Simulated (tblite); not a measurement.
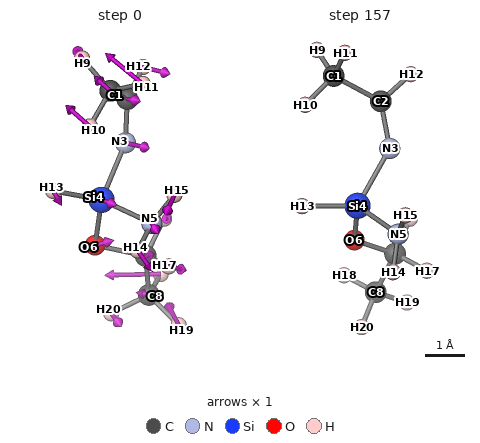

The structure of C$_{4}$H$_{12}$N$_{2}$OSi before (left) and after (right) a relaxation, at one scale. The purple arrows give the displacements, at their true length.

A ball-and-stick model, seen from a free direction.

All numbers below come from GFN2-xTB geometry optimisation, gas phase (tblite). 

Question: What changed between the two?

Answer: The energy falls by 111.2 kJ/mol in 157 geometry steps. An H atom moves most after the best rigid fit: 1.48 Å. Largest moves by element: H 1.48 Å, N 1.05 Å, C 0.70 Å, O 0.57 Å, Si 0.55 Å. Near-neighbour distances that change, for instance: O–Si 1.734 → 1.619 Å, N–Si 1.792 → 1.725 Å, C–H 1.134 → 1.087 Å, H–N 1.036 → 1.006 Å. Bond angles that change, for instance: Si–O–C 105.0° → 127.7°, O–Si–H 112.1° → 97.1°, C–N–Si 124.3° → 136.7°. Among other motions, groups turn about C–C by about 50°, N–Si by about 40°, N–Si by about 25°.

Time and hardware: the GFN2-xTB geometry optimisation behind this (20 atoms in its input) needed 1 s of wall time on one thread of Arm Neoverse V2, with a peak memory of 0.18 GiB. The host was shared, so the time is rough.
